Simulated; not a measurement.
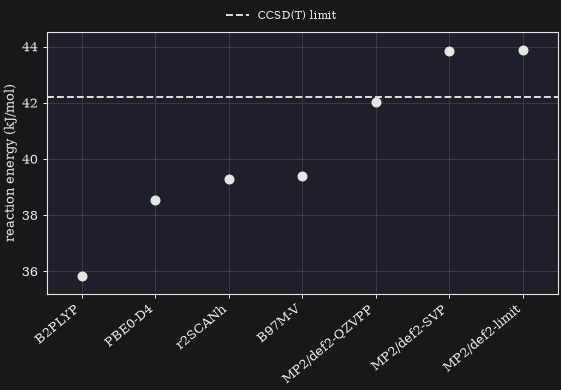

Electronic reaction energy of C₃H₅F₃O (COC(F)(F)CF) + CH₂F₂O (OC(F)F) → C₂H₃F₃O (FCOC(F)F) + C₂H₄F₂O (COC(F)F) (SMILES in brackets) at several levels (functionals in def2-TZVPP unless a basis is named), isolated molecules at PBE0-D4 triple-zeta geometries, minima by their frequencies, no zero-point or thermal terms. The line is frozen-core CCSD(T) at the basis limit (MP2 extrapolated from triple and quadruple zeta, plus CCSD(T) less MP2 in a smaller set). B2PLYP holds a correlation term that converges slowly with the basis, so part of the distance to the limit is basis error. No dispersion term is added to B2PLYP and r2SCANh. The distance of MP2/def2-QZVPP and MP2/def2-SVP to the limit includes basis error. The limit lies 4.1 kJ/mol from CCSD(T)/def2-TZVPP, so the line itself is uncertain by a part of that.

### What range do the values span, the line included?

From 35.8 kJ/mol (B2PLYP) to 43.9 kJ/mol (MP2/def2-limit).

### Give the values.

| level | kJ/mol | less CCSD(T) limit |
| --- | --- | --- |
| B2PLYP | 35.8 | −6.4 |
| PBE0-D4 | 38.5 | −3.7 |
| r2SCANh | 39.3 | −2.9 |
| B97M-V | 39.4 | −2.8 |
| MP2/def2-QZVPP | 42.0 | −0.1 |
| MP2/def2-SVP | 43.8 | 1.6 |
| MP2/def2-limit | 43.9 | 1.7 |
| CCSD(T) limit | 42.2 | 0.0 |

Note: one conformer of each flexible molecule.
